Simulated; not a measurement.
**CH$_{8}$N$_{3}$OTa: one change and its effect**

System: CH$_{8}$N$_{3}$OTa, SMILES C[O][Ta](=[NH])([NH2])[NH2].
Method of the first run: RKS PBE0-D4/def2-TZVPP.

The geometry comes from this level: PBE0-D4/def2-TZVP. Text and figures count atoms from 1; the logs count them from 0 in places.

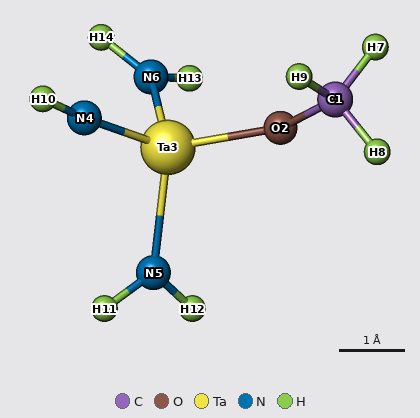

Figure 1. The input geometry (ball-and-stick view, seen at a tilt; atoms are numbered from 1 in the order of the input). Sticks mark near contacts.

**Input file, the first run**
```yaml
crystal:
  periodic: [false, false, false]
  atoms:
    - {symbol: C, position_ang: [-0.498063, -0.444625, 2.464590]}
    - {symbol: O, position_ang: [-0.446413, -0.507795, 1.074402]}
    - {symbol: Ta, position_ang: [0.171564, 0.176253, -0.587820]}
    - {symbol: N, position_ang: [1.211274, 1.606660, -0.465630]}
    - {symbol: N, position_ang: [-1.406325, 0.735283, -1.674516]}
    - {symbol: N, position_ang: [1.269489, -1.226640, -1.487586]}
    - {symbol: H, position_ang: [-0.098234, -1.367409, 2.898016]}
    - {symbol: H, position_ang: [-1.534954, -0.328699, 2.797236]}
    - {symbol: H, position_ang: [0.085669, 0.399698, 2.845367]}
    - {symbol: H, position_ang: [1.785281, 2.408493, -0.269797]}
    - {symbol: H, position_ang: [-1.513476, 1.632129, -2.120490]}
    - {symbol: H, position_ang: [-2.190557, 0.141076, -1.901481]}
    - {symbol: H, position_ang: [0.957576, -2.167139, -1.681996]}
    - {symbol: H, position_ang: [2.194370, -1.086484, -1.861295]}
basis:
  gaussian: {orbitals: def2-TZVPP}
hamiltonian: {xc: pbe0, dispersion: d4}
output: {orbitals: {seedname: orbitals}}
```

Launched with:
```bash
dft run in.yaml --threads 4 --pin off --events-out ev --progress --plain --max-ram 11315MiB
```

Hardware: 4 threads of Intel Xeon, 31 GiB of memory available, shared host.

**Output (the first run)**
```
Functional definition: PBE0
  parameter a = 0.25
  parameter kappa = 0.804
  parameter beta = 0.06672455060314922
  exchange = (1 - a)*pbe_x(kappa = kappa, mu = beta*pi^2/3) + a*exact_x
  correlation = pbe_c(beta = beta)
1676 factors; their error is unknown
mean field evaluation 1: about -9208.9887 eV, gradient 1.2e2 eV
mean field evaluation 2: about -9117.2165 eV, gradient 2.4e2 eV
mean field evaluation 4: about -9233.6205 eV, gradient 2.4e1 eV
mean field evaluation 8: about -9234.7919 eV, gradient 3.3e-1 eV
mean field evaluation 16: about -9234.8089 eV, gradient 1.1e-4 eV
mean field -9234.80891975 eV, -339.3729682223 hartree, gradient 8.6e-5 eV, S^2 0.000000; 0 other end points of the search recorded, 0 dependent functions left out
reference -9234.80895808 eV, -339.3729696312 hartree; 28, 28 occupied and 295, 295 virtual orbitals, 1676 factors
Total energy: -9235.06640045 eV, -339.3824304636 hartree
```

The input of the second run differs as follows (lines with − go, lines with + come):
```diff
-  gaussian: {orbitals: def2-TZVPP}
+  gaussian: {orbitals: def2-SVP}
```

How does the second run compare with the first run?

The total energy of the second run is 221.4 kcal/mol higher, which measures the change of settings and not a stability. The HOMO goes from −6.86 to −6.70 eV. The LUMO goes from 0.25 to 0.48 eV. The basis functions go from 323 to 142.

**Output (the second run)**
```
Functional definition: PBE0
  parameter a = 0.25
  parameter kappa = 0.804
  parameter beta = 0.06672455060314922
  exchange = (1 - a)*pbe_x(kappa = kappa, mu = beta*pi^2/3) + a*exact_x
  correlation = pbe_c(beta = beta)
1611 factors; their error is unknown
mean field evaluation 1: about -9203.9199 eV, gradient 1.0e2 eV
mean field evaluation 2: about -9127.4004 eV, gradient 2.1e2 eV
mean field evaluation 4: about -9224.4846 eV, gradient 1.7e1 eV
mean field evaluation 8: about -9225.0937 eV, gradient 2.0e-1 eV
mean field evaluation 16: about -9225.2089 eV, gradient 1.4e-4 eV
mean field -9225.20894280 eV, -339.0201755765 hartree, gradient 4.0e-5 eV, S^2 0.000000; 0 other end points of the search recorded, 0 dependent functions left out
reference -9225.20899270 eV, -339.0201774106 hartree; 28, 28 occupied and 114, 114 virtual orbitals, 1611 factors
Total energy: -9225.46643507 eV, -339.0296382431 hartree
```

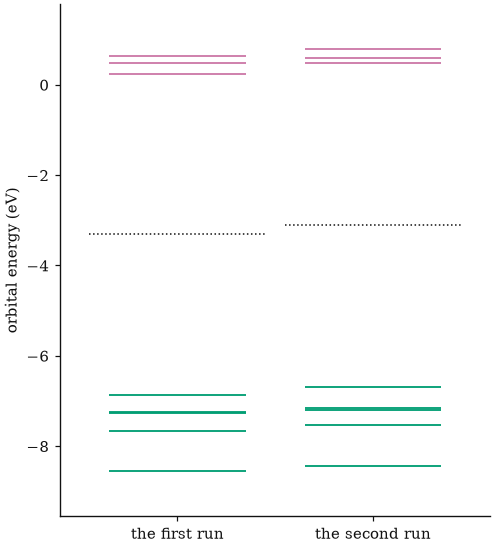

Figure 2. The five highest filled and three lowest empty orbital energies of the two runs; the dotted lines part filled from empty levels. The HOMO–LUMO gap is 7.11 eV in the first run and 7.18 eV in the second run.

**The two runs side by side**

```tsv
quantity	the first run	the second run
outcome	converged	converged
total energy (hartree)	−339.382430	−339.029638
HOMO (eV)	−6.86	−6.70
LUMO (eV)	0.25	0.48
basis functions	323	142
wall time (shared host)	3.2 s	1.1 s
```
